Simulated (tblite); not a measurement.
Geometry relaxation of C₅H₁₁AsSi (part 2 of 3)

The same run, continued: C₅H₁₁AsSi; GFN2-xTB geometry optimisation, gas phase (tblite 0.8.0). It belongs to a series of runs on one base structure; here: constitutional isomer.

Geometry of the input (Å):
```
C  -2.4992  1.9392  0.0040
C  -1.6952  0.9117  0.0577
C  -1.6376  0.0140  -1.0689
C  -0.9061  -1.0376  -1.1938
C  0.0119  -1.4704  -0.0944
As 1.8190  -1.4670  -0.8601
Si 3.1739  0.1617  0.1102
H  -2.6118  2.6731  0.8046
H  -3.1166  2.0948  -0.8914
H  -1.1138  0.7969  0.9728
H  -2.3029  0.2552  -1.9289
H  -0.9491  -1.6524  -2.0837
H  -0.2947  -2.5321  0.1391
H  -0.0820  -0.9344  0.8360
H  1.8251  -1.3712  -2.4094
H  3.9860  -0.3849  1.2186
H  2.3198  1.2257  0.6935
H  4.0645  0.7841  -0.8472
```

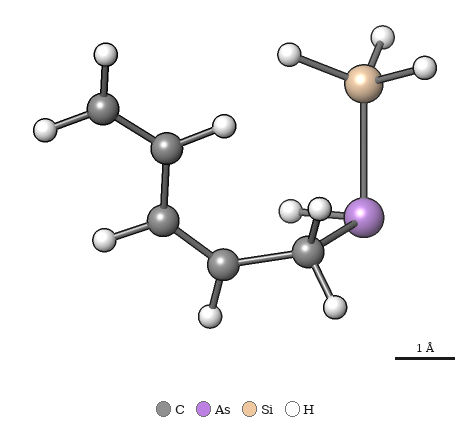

*The geometry at step 73 of the log (ball-and-stick view, seen at a tilt).*

### Trajectory as extended XYZ, continued
```
18
Properties=species:S:1:pos:R:3:forces:R:3 step=33 energy=-553.63362
C    -2.5293    2.0123   -0.0004    0.0110  -0.0290   0.0070
C    -1.6965    0.9752    0.0133    0.0240  -0.0070  -0.0160
C    -1.5802    0.0480   -1.0883    0.0280   0.0030   0.0070
C    -0.8217   -1.0522   -1.1392   -0.0110  -0.0140   0.0040
C     0.1151   -1.5668   -0.1119   -0.0160   0.0160  -0.0030
As    1.9702   -1.7702   -0.8815    0.0150  -0.0120  -0.0470
Si    3.0156    0.0806    0.0686   -0.0400  -0.0100  -0.0050
H    -2.6109    2.6887    0.8333   -0.0130   0.0030  -0.0280
H    -3.1640    2.2078   -0.8502    0.0150   0.0340   0.0290
H    -1.0797    0.8000    0.8852   -0.0010   0.0040  -0.0220
H    -2.2002    0.2799   -1.9476    0.0080  -0.0080   0.0460
H    -0.8723   -1.6604   -2.0385    0.0060  -0.0210   0.0180
H    -0.1961   -2.5720    0.1983   -0.0140   0.0080  -0.0170
H     0.1421   -0.9401    0.7794    0.0020  -0.0040   0.0100
H     1.6712   -0.9856   -2.1340    0.0070  -0.0170   0.0010
H     3.8362   -0.3288    1.2169   -0.0110  -0.0230   0.0180
H     2.0736    1.0920    0.5643    0.0020   0.0370  -0.0280
H     3.9183    0.6978   -0.9088   -0.0130   0.0390   0.0260
18
Properties=species:S:1:pos:R:3:forces:R:3 step=40 energy=-553.63793
C    -2.5130    2.0053    0.0006    0.0180   0.0310  -0.0010
C    -1.6693    0.9769    0.0159   -0.0310   0.0200   0.0040
C    -1.5588    0.0492   -1.0839   -0.0040  -0.0060  -0.0110
C    -0.8172   -1.0614   -1.1365   -0.0210   0.0130   0.0110
C     0.1215   -1.5724   -0.1123   -0.0080  -0.0130   0.0110
As    1.9669   -1.7739   -0.9051    0.0200   0.0260  -0.0210
Si    2.9928    0.0804    0.0653   -0.0740   0.0330  -0.0190
H    -2.6063    2.6875    0.8270    0.0210   0.0000   0.0400
H    -3.1454    2.2037   -0.8492    0.0080  -0.0100  -0.0180
H    -1.0562    0.8039    0.8898    0.0200   0.0070  -0.0080
H    -2.1834    0.2880   -1.9354   -0.0250  -0.0140  -0.0280
H    -0.8823   -1.6790   -2.0279    0.0010  -0.0020  -0.0010
H    -0.1987   -2.5714    0.2063    0.0330  -0.0230  -0.0050
H     0.1569   -0.9374    0.7727    0.0060  -0.0140   0.0160
H     1.6466   -0.9838   -2.1507    0.0260  -0.0210   0.0190
H     3.7898   -0.3370    1.2269   -0.0190  -0.0120   0.0280
H     2.0393    1.0985    0.5322    0.0130  -0.0190  -0.0050
H     3.9082    0.7293   -0.8770    0.0170   0.0060  -0.0130
18
Properties=species:S:1:pos:R:3:forces:R:3 step=47 energy=-553.64215
C    -2.4864    2.0158    0.0035   -0.0070  -0.0230  -0.0030
C    -1.6468    0.9844    0.0133    0.0170   0.0170  -0.0010
C    -1.5474    0.0507   -1.0824   -0.0040  -0.0490   0.0020
C    -0.8209   -1.0709   -1.1247    0.0280  -0.0020   0.0030
C     0.1285   -1.5831   -0.1112    0.0470  -0.0220   0.0030
As    1.9702   -1.7695   -0.9296   -0.0250  -0.0150   0.0370
Si    2.9548    0.0919    0.0542   -0.0280   0.0530   0.0150
H    -2.5840    2.6876    0.8386    0.0320   0.0180  -0.0240
H    -3.1183    2.2059   -0.8483   -0.0310   0.0410   0.0100
H    -1.0221    0.8148    0.8782    0.0230  -0.0200   0.0370
H    -2.1772    0.2815   -1.9326   -0.0180   0.0010  -0.0130
H    -0.8932   -1.6961   -2.0103   -0.0280   0.0030  -0.0100
H    -0.1731   -2.5882    0.2073   -0.0040   0.0060  -0.0260
H     0.1794   -0.9540    0.7776   -0.0220  -0.0130   0.0010
H     1.6372   -0.9852   -2.1682   -0.0080   0.0160  -0.0460
H     3.7025   -0.3458    1.2409    0.0050   0.0140   0.0380
H     1.9897    1.1076    0.4984   -0.0080  -0.0130  -0.0010
H     3.8985    0.7589   -0.8458    0.0290  -0.0120  -0.0210
18
Properties=species:S:1:pos:R:3:forces:R:3 step=53 energy=-553.64629
C    -2.4626    2.0210    0.0046    0.0220   0.0270   0.0090
C    -1.6242    0.9879    0.0104   -0.0080  -0.0280  -0.0020
C    -1.5433    0.0406   -1.0763    0.0020   0.0230  -0.0010
C    -0.8177   -1.0817   -1.1182   -0.0310  -0.0280  -0.0030
C     0.1404   -1.5968   -0.1137   -0.0210   0.0000  -0.0290
As    1.9765   -1.7574   -0.9438    0.0020   0.0080   0.0030
Si    2.9220    0.1188    0.0509    0.0820  -0.0390   0.0200
H    -2.5395    2.6991    0.8369    0.0300   0.0200   0.0010
H    -3.1074    2.2262   -0.8359    0.0260  -0.0430   0.0250
H    -0.9893    0.8175    0.8711   -0.0340   0.0180  -0.0260
H    -2.1798    0.2665   -1.9245   -0.0020  -0.0070   0.0310
H    -0.9147   -1.7115   -1.9983    0.0220  -0.0140  -0.0020
H    -0.1511   -2.6088    0.1906   -0.0110  -0.0040  -0.0200
H     0.1846   -0.9803    0.7851    0.0010  -0.0170  -0.0290
H     1.6322   -0.9916   -2.1964   -0.0120   0.0040   0.0210
H     3.6223   -0.3372    1.2665   -0.0170   0.0660  -0.0350
H     1.9389    1.1219    0.4747   -0.0120   0.0390  -0.0140
H     3.9039    0.7723   -0.8250   -0.0390  -0.0240   0.0500
18
Properties=species:S:1:pos:R:3:forces:R:3 step=60 energy=-553.65677
C    -2.3554    2.0496    0.0172    0.0070  -0.0370  -0.0200
C    -1.5517    0.9885    0.0074    0.0360  -0.0330   0.0350
C    -1.5286    0.0088   -1.0561   -0.0870   0.0170   0.0400
C    -0.8337   -1.1339   -1.1066    0.0260   0.0530  -0.0390
C     0.1621   -1.6552   -0.1458   -0.0740   0.0100   0.0270
As    1.9926   -1.7236   -0.9914    0.0200  -0.0160  -0.0350
Si    2.8169    0.1819    0.0529   -0.0130  -0.0340  -0.0130
H    -2.3610    2.7575    0.8306    0.0160  -0.0580  -0.0420
H    -3.0466    2.2436   -0.7865    0.0200   0.0110  -0.0320
H    -0.8917    0.8331    0.8495    0.0730  -0.0500   0.0000
H    -2.1989    0.2268   -1.8792   -0.0170   0.0020  -0.0040
H    -0.9692   -1.7791   -1.9709   -0.0370   0.0540  -0.0210
H    -0.0980   -2.6843    0.1202   -0.0080  -0.0500   0.0270
H     0.2094   -1.0715    0.7725   -0.0200   0.0040   0.0430
H     1.5901   -0.9940   -2.2509    0.0300   0.0390   0.0660
H     3.3679   -0.2443    1.3485    0.0170   0.0110   0.0280
H     1.7912    1.1864    0.3526   -0.0050   0.0510  -0.0370
H     3.8959    0.8162   -0.7053    0.0160   0.0270  -0.0220
18
Properties=species:S:1:pos:R:3:forces:R:3 step=67 energy=-553.67170
C    -2.2570    2.0547    0.0245    0.0510   0.0100   0.0050
C    -1.4965    0.9629    0.0193    0.0210   0.0220  -0.0230
C    -1.5581   -0.0302   -1.0247    0.0510  -0.0210  -0.0350
C    -0.8601   -1.1688   -1.1102   -0.0110  -0.0330   0.0150
C     0.1515   -1.7097   -0.1751    0.0220  -0.0010   0.0020
As    2.0001   -1.6983   -1.0021   -0.0080   0.0260   0.0450
Si    2.7429    0.2348    0.0632   -0.0480   0.0580  -0.0070
H    -2.1796    2.7944    0.8015   -0.0300   0.0160   0.0410
H    -2.9755    2.2535   -0.7543    0.0190  -0.0260  -0.0030
H    -0.7833    0.8087    0.8177   -0.0130  -0.0290   0.0220
H    -2.2557    0.1944   -1.8233   -0.0140  -0.0030   0.0200
H    -1.0350   -1.7960   -1.9790    0.0160  -0.0380  -0.0090
H    -0.0728   -2.7602    0.0454   -0.0430   0.0360  -0.0060
H     0.1925   -1.1687    0.7709   -0.0580  -0.0110  -0.0030
H     1.5850   -0.9669   -2.2512    0.0170   0.0530   0.0150
H     3.1834   -0.1221    1.4215   -0.0250  -0.0300   0.0100
H     1.7171    1.2763    0.2198    0.0230  -0.0240  -0.0300
H     3.8922    0.8474   -0.6050    0.0290  -0.0060  -0.0600
18
Properties=species:S:1:pos:R:3:forces:R:3 step=73 energy=-553.68109
C    -2.1538    2.0608    0.0318   -0.0170  -0.0180   0.0050
C    -1.4275    0.9462    0.0207   -0.0340  -0.0320   0.0220
C    -1.5592   -0.0581   -1.0069    0.0370  -0.0080  -0.0370
C    -0.8799   -1.2061   -1.1136    0.0010  -0.0050   0.0120
C     0.1433   -1.7527   -0.1949    0.0020   0.0000  -0.0020
As    2.0022   -1.6597   -0.9976   -0.0320  -0.0100   0.0160
Si    2.6744    0.2945    0.0692    0.0460  -0.0070  -0.0250
H    -2.0454    2.8158    0.7908    0.0190  -0.0170   0.0280
H    -2.8949    2.2521   -0.7274    0.0190   0.0200  -0.0160
H    -0.6959    0.7724    0.7981   -0.0050   0.0100   0.0180
H    -2.2965    0.1676   -1.7682    0.0250   0.0190  -0.0260
H    -1.0789   -1.8322   -1.9785   -0.0130  -0.0210   0.0300
H    -0.0675   -2.8132   -0.0132    0.0290   0.0150  -0.0230
H     0.1544   -1.2492    0.7723   -0.0110   0.0150  -0.0060
H     1.5865   -0.9065   -2.2337   -0.0150  -0.0020  -0.0020
H     2.9969   -0.0310    1.4690   -0.0200   0.0170  -0.0080
H     1.6514    1.3422    0.0843   -0.0060   0.0590   0.0080
H     3.8817    0.8636   -0.5436   -0.0260  -0.0340   0.0060
18
Properties=species:S:1:pos:R:3:forces:R:3 step=80 energy=-553.68721
C    -2.0685    2.0546    0.0449    0.0120   0.0210  -0.0110
C    -1.3801    0.9164    0.0287    0.0480   0.0620  -0.0530
C    -1.5508   -0.0813   -1.0003   -0.0260  -0.0020   0.0210
C    -0.8997   -1.2439   -1.1137   -0.0250  -0.0100   0.0190
C     0.1357   -1.7870   -0.2107    0.0120  -0.0410  -0.0010
As    1.9936   -1.6221   -0.9917    0.0320   0.0430  -0.0140
Si    2.6017    0.3575    0.0666    0.0490   0.0020  -0.0100
H    -1.9135    2.8067    0.8000   -0.0360  -0.0250  -0.0030
H    -2.8050    2.2721   -0.7120   -0.0070   0.0270   0.0280
H    -0.6336    0.7429    0.7921   -0.0370  -0.0850   0.0170
H    -2.3010    0.1583   -1.7440    0.0130   0.0170  -0.0210
H    -1.1383   -1.8851   -1.9564    0.0150   0.0260  -0.0180
H    -0.0355   -2.8601   -0.0769   -0.0140  -0.0090   0.0600
H     0.1213   -1.3131    0.7715    0.0220  -0.0300  -0.0050
H     1.5710   -0.8802   -2.2322   -0.0260  -0.0230  -0.0110
H     2.8031    0.0639    1.4972   -0.0120   0.0340  -0.0260
H     1.6199    1.4423   -0.0289    0.0220   0.0210  -0.0020
H     3.8709    0.8645   -0.4754   -0.0410  -0.0280   0.0290
18
Properties=species:S:1:pos:R:3:forces:R:3 step=86 energy=-553.69602
C    -1.9734    2.0526    0.0532   -0.0080  -0.0080   0.0400
C    -1.3237    0.8916    0.0237   -0.0350   0.0070   0.0090
C    -1.5380   -0.1025   -0.9998    0.0170   0.0140  -0.0020
C    -0.9295   -1.2902   -1.1041    0.0440   0.0440  -0.0270
C     0.1277   -1.8322   -0.2239   -0.0080  -0.0140   0.0280
As    1.9825   -1.5706   -0.9913   -0.0200  -0.0240  -0.0230
Si    2.5253    0.4301    0.0574   -0.0310   0.0400   0.0100
H    -1.8034    2.7792    0.8296   -0.0010   0.0030  -0.0210
H    -2.7063    2.3122   -0.6948    0.0410  -0.0080   0.0100
H    -0.5986    0.6695    0.7959   -0.0140  -0.0100   0.0030
H    -2.2802    0.1672   -1.7408   -0.0190  -0.0420  -0.0170
H    -1.1998   -1.9317   -1.9368    0.0250   0.0150  -0.0030
H     0.0005   -2.9125   -0.1069   -0.0480  -0.0310  -0.0140
H     0.1056   -1.3879    0.7708    0.0210   0.0140   0.0360
H     1.5295   -0.8748   -2.2468   -0.0150  -0.0010   0.0020
H     2.5924    0.1827    1.5089   -0.0050   0.0140  -0.0200
H     1.6247    1.5701   -0.1468    0.0070  -0.0210  -0.0190
H     3.8559    0.8536   -0.3886    0.0490   0.0080   0.0080
18
Properties=species:S:1:pos:R:3:forces:R:3 step=93 energy=-553.70088
C    -1.9208    2.0482    0.0703    0.0110  -0.0080  -0.0330
C    -1.3030    0.8712    0.0317   -0.0030  -0.0230   0.0020
C    -1.5317   -0.1123   -0.9989   -0.0040  -0.0380   0.0060
C    -0.9310   -1.3041   -1.1023    0.0040   0.0050  -0.0080
C     0.1221   -1.8601   -0.2242   -0.0300   0.0220  -0.0070
As    1.9681   -1.5488   -0.9929    0.0070  -0.0010  -0.0020
Si    2.4838    0.4724    0.0445   -0.0090  -0.0110   0.0570
H    -1.7320    2.7716    0.8429    0.0120   0.0070   0.0470
H    -2.6350    2.3318   -0.6841   -0.0310   0.0110  -0.0310
H    -0.5862    0.6192    0.8021   -0.0040   0.0110   0.0260
H    -2.2745    0.1535   -1.7417    0.0050   0.0170   0.0220
H    -1.2073   -1.9452   -1.9343    0.0330   0.0340   0.0050
H    -0.0084   -2.9439   -0.1350    0.0220   0.0220  -0.0010
H     0.1013   -1.4357    0.7805   -0.0070  -0.0110   0.0020
H     1.4902   -0.8632   -2.2468    0.0000  -0.0200   0.0160
H     2.4715    0.2776    1.5075   -0.0200  -0.0110  -0.0530
H     1.6292    1.6298   -0.2366   -0.0050  -0.0140  -0.0380
H     3.8549    0.8444   -0.3239    0.0200   0.0090  -0.0100
18
Properties=species:S:1:pos:R:3:forces:R:3 step=100 energy=-553.70492
C    -1.8935    2.0491    0.0749    0.0030  -0.0210   0.0140
C    -1.2926    0.8623    0.0454   -0.0280   0.0090   0.0210
C    -1.5228   -0.1181   -0.9873    0.0270   0.0130  -0.0140
C    -0.9174   -1.3065   -1.0986   -0.0070   0.0000   0.0240
C     0.1301   -1.8680   -0.2175    0.0030  -0.0080  -0.0040
As    1.9676   -1.5460   -1.0028    0.0060   0.0000   0.0240
Si    2.4574    0.4870    0.0287   -0.0110  -0.0180  -0.0170
H    -1.7039    2.7613    0.8595   -0.0020   0.0140  -0.0160
H    -2.5960    2.3472   -0.6871    0.0100  -0.0090   0.0180
H    -0.5863    0.6061    0.8247   -0.0210  -0.0030   0.0120
H    -2.2598    0.1611   -1.7307    0.0080  -0.0190   0.0000
H    -1.1760   -1.9398   -1.9419   -0.0070   0.0310   0.0120
H     0.0024   -2.9537   -0.1407    0.0140   0.0390   0.0110
H     0.1103   -1.4540    0.7927   -0.0140  -0.0140  -0.0480
H     1.4516   -0.8751   -2.2477    0.0390  -0.0060  -0.0120
H     2.3636    0.3057    1.4880   -0.0100   0.0070  -0.0120
H     1.6093    1.6281   -0.3297    0.0140  -0.0040  -0.0110
H     3.8473    0.8597   -0.2712   -0.0250  -0.0110  -0.0020
18
Properties=species:S:1:pos:R:3:forces:R:3 step=106 energy=-553.70760
C    -1.8703    2.0480    0.0881   -0.0120   0.0240   0.0080
C    -1.2948    0.8494    0.0650    0.0120  -0.0160   0.0070
C    -1.5213   -0.1210   -0.9782   -0.0170  -0.0090   0.0090
C    -0.9149   -1.3076   -1.0976    0.0110  -0.0090  -0.0200
C     0.1300   -1.8764   -0.2206    0.0160   0.0040  -0.0050
As    1.9691   -1.5422   -0.9899    0.0160  -0.0190  -0.0080
Si    2.4324    0.5046    0.0157    0.0350  -0.0020  -0.0280
H    -1.6680    2.7593    0.8702   -0.0220   0.0040   0.0010
H    -2.5588    2.3605   -0.6807    0.0100  -0.0050   0.0090
H    -0.6044    0.5789    0.8542   -0.0150  -0.0020  -0.0120
H    -2.2570    0.1565   -1.7239    0.0230   0.0270   0.0180
H    -1.1623   -1.9250   -1.9548   -0.0260  -0.0070   0.0000
H     0.0144   -2.9619   -0.1544   -0.0360  -0.0350  -0.0180
H     0.0947   -1.4793    0.7934    0.0260   0.0390   0.0270
H     1.4587   -0.8911   -2.2480    0.0390  -0.0160  -0.0100
H     2.2783    0.3551    1.4717   -0.0130   0.0210   0.0120
H     1.6255    1.6485   -0.4149   -0.0200   0.0110   0.0050
H     3.8397    0.8498   -0.2364   -0.0270  -0.0110   0.0070
```

Time and hardware: the GFN2-xTB geometry optimisation behind this (18 atoms in its input) took 2.4 s on one thread of Arm Neoverse N1, with a peak memory of 0.18 GiB. The host was shared, so the time is rough.
